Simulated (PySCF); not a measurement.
# C₆H₁₀O: a tour of settings, part 2 of 2

PySCF 2.14.0. Atoms count from 0.

## 3. Nuclear shieldings: LC-wPBE/cc-pVDZ

Job settings and geometry (Å):

```
{"job": {"kind": "nmr", "xc": "LC-wPBE", "basis": "cc-pVDZ", "pop": true, "scf": {"conv": 1e-06, "guess": "huckel"}}, "charge": 0, "multiplicity": 1}
C      2.793191     0.282403    -0.518543
C      1.508868     0.567439    -0.614584
C      0.474941     0.147688     0.387840
C     -0.380199    -1.024935    -0.136348
C     -1.770488    -0.688640     0.395034
C     -1.745170     0.836299     0.325975
O     -0.428317     1.215274     0.669730
H      3.503047     0.583708    -1.269503
H      3.188454    -0.270066     0.318198
H      1.122370     1.129450    -1.453786
H      0.966317    -0.124625     1.332624
H     -0.004163    -1.984857     0.208803
H     -0.380411    -1.019798    -1.227947
H     -1.870598    -1.014714     1.430740
H     -2.573899    -1.121480    -0.196118
H     -2.425888     1.319427     1.029838
H     -1.985056     1.179455    -0.691863
```

Level: GIAO LC-wPBE/cc-pVDZ NMR shielding, non-relativistic, gas phase.

Log:

```text
final grid: 132176 points
cycle   1  E = -308.0697936512  dE = -2.075e+00  |g| = 2.724e+00  |ddm| = 9.287e+00
cycle   2  E = -308.3319893027  dE = -2.622e-01  |g| = 2.546e+00  |ddm| = 7.659e+00
cycle   3  E = -309.6500462658  dE = -1.318e+00  |g| = 2.296e-01  |ddm| = 3.536e+00
cycle   4  E = -309.6597330625  dE = -9.687e-03  |g| = 1.163e-01  |ddm| = 5.328e-01
cycle   5  E = -309.6626350847  dE = -2.902e-03  |g| = 1.414e-02  |ddm| = 1.995e-01
cycle   6  E = -309.6627082434  dE = -7.316e-05  |g| = 5.803e-03  |ddm| = 3.851e-02
cycle   7  E = -309.6627199279  dE = -1.168e-05  |g| = 1.117e-03  |ddm| = 1.479e-02
cycle   8  E = -309.6627206008  dE = -6.729e-07  |g| = 6.158e-04  |ddm| = 3.932e-03
converged SCF energy = -309.6627206008

GIAO shielding tensors (ppm)
atom      isotropic    diamagn.    paramagn.     s11        s22        s33       span
  0 C       86.353     254.044    -167.691    -23.971    100.401    182.630    206.601
  1 C       56.046     253.037    -196.992    -63.519     68.961    162.695    226.215
  2 C      121.838     246.722    -124.884     86.582    115.833    163.098     76.517
  3 C      167.545     248.455     -80.910    139.326    174.354    188.956     49.631
  4 C      173.872     248.620     -74.748    150.069    183.901    187.645     37.576
  5 C      135.442     244.959    -109.517     93.736    130.351    182.239     88.503
  6 O      294.375     393.445     -99.070    216.552    303.644    362.928    146.375
  7 H       26.553      28.605      -2.052     23.490     25.758     30.412      6.922
  8 H       26.474      32.655      -6.181     22.661     25.674     31.088      8.427
  9 H       25.582      32.275      -6.693     22.316     24.929     29.499      7.183
 10 H       27.327      33.896      -6.569     23.816     25.719     32.446      8.630
 11 H       29.814      31.874      -2.061     25.901     27.821     35.719      9.819
 12 H       30.275      33.017      -2.742     25.618     29.519     35.690     10.072
 13 H       30.040      30.709      -0.669     25.476     27.547     37.097     11.621
 14 H       30.162      29.743       0.419     26.193     27.068     37.223     11.030
 15 H       27.798      28.723      -0.925     23.544     26.154     33.696     10.152
 16 H       28.061      31.038      -2.977     23.173     26.551     34.459     11.286
```

Run time: 32 s. Hardware: 1 thread of Intel Xeon at 2.70GHz, shared host; peak memory 0.68 GiB.

The references, computed at this level on geometries of the same kind, shield at (ppm): ¹H TMS 31.81, ¹³C TMS 203.1, ¹⁷O H2O 349.0. Their shielding less the atom's gives the shift. The references are single molecules in the gas phase, so shifts against H2O, NH3, PH3, H3PO4 or CFCl3 are not on the usual liquid scales and can be off by tens of ppm.

| atoms | environment | σ (ppm) | δ (ppm) |
| --- | --- | --- | --- |
| C1 | alkene CH | 56.0 | 147.1 |
| C0 | terminal =CH2 carbon | 86.4 | 116.8 |
| C2 | allylic sp3 CH bonded to O | 121.8 | 81.3 |
| C5 | sp3 CH2 bonded to O | 135.4 | 67.7 |
| C3 | sp3 CH2 in a ring | 167.5 | 35.6 |
| C4 | sp3 CH2 in a ring | 173.9 | 29.3 |
| H9 | hydrogen on an alkene CH | 25.58 | 6.23 |
| H8 | hydrogen on a terminal =CH2 carbon | 26.47 | 5.33 |
| H7 | hydrogen on a terminal =CH2 carbon | 26.55 | 5.25 |
| H10 | hydrogen on an allylic sp3 CH bonded to O | 27.33 | 4.48 |
| H15 | hydrogen on an sp3 CH2 bonded to O | 27.80 | 4.01 |
| H16 | hydrogen on an sp3 CH2 bonded to O | 28.06 | 3.75 |
| H11 | hydrogen on an sp3 CH2 in a ring | 29.81 | 1.99 |
| H13 | hydrogen on an sp3 CH2 in a ring | 30.04 | 1.77 |
| H14 | hydrogen on an sp3 CH2 in a ring | 30.16 | 1.65 |
| H12 | hydrogen on an sp3 CH2 in a ring | 30.28 | 1.53 |
| O6 | ether oxygen | 294.4 | 54.6 |

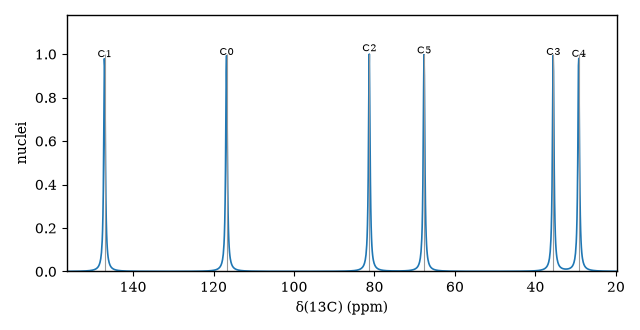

¹³C lines at the computed shifts, without couplings. Lines are broadened to a width of 0.47 ppm (Lorentzian).

Charges from the same density, by scheme (e):

| atoms | Mulliken | IAO | Hirshfeld | ESP fit |
| --- | --- | --- | --- | --- |
| C0 | 0.00 | -0.32 | -0.11 | -0.39 |
| C1 | -0.05 | -0.13 | -0.05 | -0.30 |
| C2 | 0.06 | 0.08 | 0.04 | 0.47 |
| C3 | -0.04 | -0.28 | -0.07 | -0.19 |
| C4 | -0.09 | -0.28 | -0.08 | -0.15 |
| C5 | 0.12 | -0.05 | 0.00 | 0.02 |
| O6 | -0.30 | -0.41 | -0.15 | -0.42 |

Mulliken charges:

C0 0.00; C1 -0.05; C2 0.06; C3 -0.04; C4 -0.09; C5 0.12; O6 -0.30; H7 0.04; H8 0.03; H9 0.01; H10 0.01; H11 0.04; H12 0.04; H13 0.04; H14 0.04; H15 0.04; H16 0.02

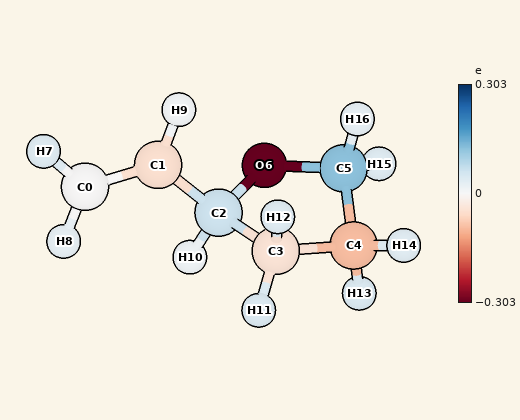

Mulliken charges, as colours on the atoms.

Mayer bond orders: C0–C1 2.02, C1–C2 1.03, C2–C3 1.03, C3–C4 1.06, C4–C5 1.06, C5–O6 1.06, O6–C2 1.02.

Ring of atoms C2, C3, C4, C5, O6: NICS(0) -7.0, NICS(1) -3.0, NICS(1)zz -5.1 ppm (means of both faces).

## 4. NMR shieldings: PBE0/6-31++G**

Same as in step 3 but for these lines:

```diff
@@ -1,2 +1,2 @@
-{"job": {"kind": "nmr", "xc": "LC-wPBE", "basis": "cc-pVDZ", "pop": true, "scf": {"conv": 1e-06, "guess": "huckel"}}, "charge": 0, "multiplicity": 1}
+{"job": {"kind": "nmr", "xc": "PBE0", "basis": "6-31++G**", "pop": false, "scf": {"level_shift": 0.2}}, "charge": 0, "multiplicity": 1}
 C      2.793191     0.282403    -0.518543
```

Method: GIAO PBE0/6-31++G** NMR shielding, non-relativistic, gas phase.

Log:

```text
final grid: 132176 points
cycle   1  E = -309.4238858962  dE =  9.140e-01  |g| = 5.792e-01  |ddm| = 4.950e+00
cycle   2  E = -309.4337428896  dE = -9.857e-03  |g| = 6.014e-01  |ddm| = 3.012e+00
cycle   3  E = -309.4962990158  dE = -6.256e-02  |g| = 8.887e-02  |ddm| = 1.117e+00
cycle   4  E = -309.4980400445  dE = -1.741e-03  |g| = 2.020e-02  |ddm| = 3.025e-01
cycle   5  E = -309.4981476683  dE = -1.076e-04  |g| = 3.755e-03  |ddm| = 1.103e-01
cycle   6  E = -309.4981523985  dE = -4.730e-06  |g| = 1.832e-03  |ddm| = 2.655e-02
cycle   7  E = -309.4981533923  dE = -9.938e-07  |g| = 5.757e-04  |ddm| = 1.158e-02
cycle   8  E = -309.4981535260  dE = -1.337e-07  |g| = 1.725e-04  |ddm| = 5.121e-03
cycle   9  E = -309.4981535456  dE = -1.958e-08  |g| = 7.487e-05  |ddm| = 2.110e-03
cycle  10  E = -309.4981535493  dE = -3.768e-09  |g| = 2.141e-05  |ddm| = 7.529e-04
cycle  11  E = -309.4981535499  dE = -5.650e-10  |g| = 8.676e-06  |ddm| = 3.003e-04
level shift removed, Fock matrix diagonalised once more
converged SCF energy = -309.4981535499

GIAO shielding tensors (ppm)
atom      isotropic    diamagn.    paramagn.     s11        s22        s33       span
  0 C       89.428     258.800    -169.373    -10.458    101.450    177.291    187.749
  1 C       56.892     260.808    -203.916    -53.079     67.443    156.311    209.390
  2 C      115.544     250.394    -134.850     83.061    108.957    154.615     71.555
  3 C      161.188     249.334     -88.146    132.621    167.401    183.543     50.922
  4 C      167.775     245.442     -77.667    143.646    178.296    181.383     37.737
  5 C      128.774     243.930    -115.156     88.417    122.993    174.912     86.494
  6 O      274.481     390.796    -116.316    194.436    283.701    345.305    150.869
  7 H       26.609      29.414      -2.805     23.664     25.625     30.538      6.874
  8 H       26.509      32.575      -6.066     23.021     25.596     30.910      7.889
  9 H       25.441      30.127      -4.686     22.362     24.809     29.154      6.792
 10 H       27.105      32.580      -5.475     23.645     25.529     32.140      8.495
 11 H       29.678      31.229      -1.552     25.678     27.926     35.429      9.751
 12 H       30.164      32.125      -1.961     25.440     29.633     35.420      9.980
 13 H       29.900      29.038       0.862     25.217     27.597     36.885     11.668
 14 H       29.989      29.357       0.632     25.885     27.074     37.007     11.122
 15 H       27.560      29.080      -1.519     23.216     26.020     33.445     10.229
 16 H       27.758      29.247      -1.489     22.707     26.289     34.279     11.572
```

It took 35 s on 1 thread of Intel Xeon at 2.70GHz, shared host; peak memory 0.76 GiB.

In short: δ C1 141.6, C0 109.0, C2 82.9, C5 69.7, H9 6.41, H8 5.34 ppm.

## 5. NMR shieldings: PBE/pcX-1

Same as in step 4 but for these lines:

```diff
@@ -1,2 +1,2 @@
-{"job": {"kind": "nmr", "xc": "PBE0", "basis": "6-31++G**", "pop": false, "scf": {"level_shift": 0.2}}, "charge": 0, "multiplicity": 1}
+{"job": {"kind": "nmr", "xc": "PBE", "basis": "pcX-1", "pop": true, "scf": {"aux": "def2-universal-jfit", "max_cycle": 92}}, "charge": 0, "multiplicity": 1}
 C      2.793191     0.282403    -0.518543
```

Method: PBE/pcX-1.

Log:

```text
KeyError: 'Element h (Z=1) not found in basis pcX-1 version 1'
```

It took 0.02 s on 1 thread of Intel Xeon at 2.70GHz, shared host.

Why it failed: The basis pcX-1 has no functions for an element of the molecule, so the input was refused before any integral. Cure: choose a basis that covers all elements.

## 6. Shielding tensors: wB97X/3-21G

Same as in step 5 but for these lines:

```diff
@@ -1,2 +1,2 @@
-{"job": {"kind": "nmr", "xc": "PBE", "basis": "pcX-1", "pop": true, "scf": {"aux": "def2-universal-jfit", "max_cycle": 92}}, "charge": 0, "multiplicity": 1}
+{"job": {"kind": "nmr", "xc": "wB97X", "basis": "3-21G", "pop": true, "scf": {"aux": "def2-qzvpp-jkfit"}}, "charge": 0, "multiplicity": 1}
 C      2.793191     0.282403    -0.518543
```

Level: GIAO wB97X/3-21G NMR shielding, non-relativistic, gas phase.

Log:

```text
final grid: 132176 points
cycle   1  E = -307.9978458382  dE =  1.216e+00  |g| = 5.761e-01  |ddm| = 3.891e+00
cycle   2  E = -308.0118712401  dE = -1.403e-02  |g| = 5.817e-01  |ddm| = 1.089e+00
cycle   3  E = -308.0687547997  dE = -5.688e-02  |g| = 3.255e-02  |ddm| = 5.409e-01
cycle   4  E = -308.0690821718  dE = -3.274e-04  |g| = 1.525e-02  |ddm| = 6.509e-02
cycle   5  E = -308.0691421066  dE = -5.993e-05  |g| = 1.981e-03  |ddm| = 2.128e-02
cycle   6  E = -308.0691438006  dE = -1.694e-06  |g| = 6.208e-04  |ddm| = 5.757e-03
cycle   7  E = -308.0691439271  dE = -1.265e-07  |g| = 2.310e-04  |ddm| = 1.100e-03
cycle   8  E = -308.0691439462  dE = -1.906e-08  |g| = 7.244e-05  |ddm| = 4.796e-04
cycle   9  E = -308.0691439481  dE = -1.967e-09  |g| = 1.793e-05  |ddm| = 1.063e-04
cycle  10  E = -308.0691439483  dE = -1.939e-10  |g| = 3.752e-06  |ddm| = 5.270e-05
converged SCF energy = -308.0691439483

GIAO shielding tensors (ppm)
atom      isotropic    diamagn.    paramagn.     s11        s22        s33       span
  0 C      105.021     254.779    -149.758      6.751    118.303    190.008    183.258
  1 C       81.085     250.639    -169.554    -23.496     93.747    173.004    196.500
  2 C      137.057     236.259     -99.203    105.107    132.232    173.831     68.724
  3 C      179.393     242.296     -62.903    152.240    186.303    199.636     47.396
  4 C      184.902     245.581     -60.679    161.779    195.071    197.856     36.078
  5 C      149.392     240.609     -91.217    110.463    145.515    192.198     81.735
  6 O      307.658     390.271     -82.613    231.388    314.342    377.245    145.857
  7 H       27.891      29.461      -1.569     24.719     27.254     31.701      6.982
  8 H       27.762      31.045      -3.283     24.231     26.837     32.219      7.988
  9 H       27.166      29.897      -2.731     24.814     26.262     30.423      5.609
 10 H       28.708      31.003      -2.295     24.974     26.800     34.350      9.376
 11 H       31.321      31.120       0.201     26.867     29.419     37.677     10.810
 12 H       31.678      29.989       1.689     26.429     30.958     37.647     11.218
 13 H       31.397      30.982       0.414     26.318     28.656     39.217     12.898
 14 H       31.731      31.502       0.229     27.242     28.565     39.386     12.144
 15 H       29.086      29.969      -0.883     24.283     27.155     35.821     11.538
 16 H       29.361      28.813       0.548     23.953     27.773     36.357     12.404
```

It took 12 s on 1 thread of Intel Xeon at 2.70GHz, shared host; peak memory 0.56 GiB.

Key values: δ C1 130.9, C0 107.0, C2 75.0, C5 62.6, H9 6.24, H8 5.64 ppm.

## 7. Run by run: NMR shifts

Shifts (ppm) of some atoms, chosen among heavy atoms and hydrogens apart, with basis size and wall time:

| run | C1 | C0 | C2 | C5 | H8 | H16 | O6 | functions | time |
| --- | --- | --- | --- | --- | --- | --- | --- | --- | --- |
| LC-wPBE/cc-pVDZ | 147.1 | 116.8 | 81.3 | 67.7 | 5.33 | 3.75 | 54.6 | 148 | 32 s |
| PBE0/6-31++G** | 141.6 | 109.0 | 82.9 | 69.7 | 5.34 | 4.09 | 63.6 | 186 | 35 s |
| wB97X/3-21G | 130.9 | 107.0 | 75.0 | 62.6 | 5.64 | 4.04 | 26.5 | 83 | 12 s |

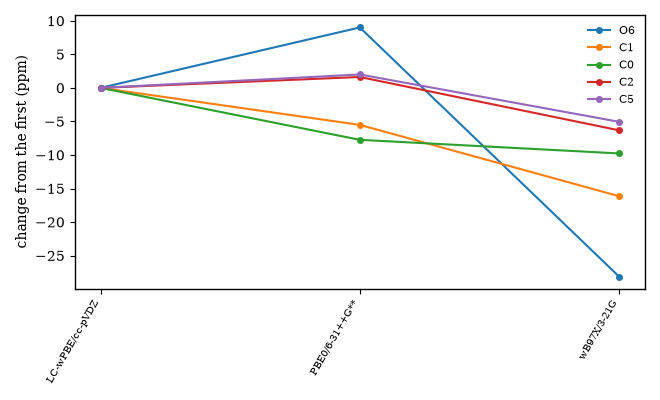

How five of the tabulated atoms move from run to run.

## 8. Results

The summary covers parts 1 to 2.

```
                                   quantity                                                           value
largest coupling of the table (BP86/6-31G*)                                         ¹J(C,H) C0–H7, 154.9 Hz
   ¹³C shifts against TMS (LC-wPBE/cc-pVDZ)                        147.1, 116.8, 81.3, 67.7, 35.6, 29.3 ppm
    ¹H shifts against TMS (LC-wPBE/cc-pVDZ)  6.23, 5.33, 5.25, 4.48, 4.01, 3.75, 1.99, 1.77, 1.65, 1.53 ppm
   ¹⁷O shifts against H2O (LC-wPBE/cc-pVDZ)                                                        54.6 ppm
                   range of the shift of O6                                                26.5 to 63.6 ppm
              property runs in this session                 5, of which 1 failed and 0 gave unsound results
```

What this shows: Single values in the summary come from the first run of each kind that ended normally (BP86/6-31G*; LC-wPBE/cc-pVDZ), which need not be the best level. Of the pairs tabulated at BP86/6-31G*, C0–H7 couples most strongly (154.9 Hz; Fermi contact 154.0 Hz). Couplings across rotatable bonds belong to this one conformer; where others are populated, the observed values are averages. At LC-wPBE/cc-pVDZ: Shielding is most anisotropic at C1 (span 226 ppm, paramagnetic term -197 ppm). Across the 3 runs the shift of O6 moves most, between 26.5 (wB97X/3-21G) and 63.6 ppm (PBE0/6-31++G**). Couplings from bases without tight functions are rough.
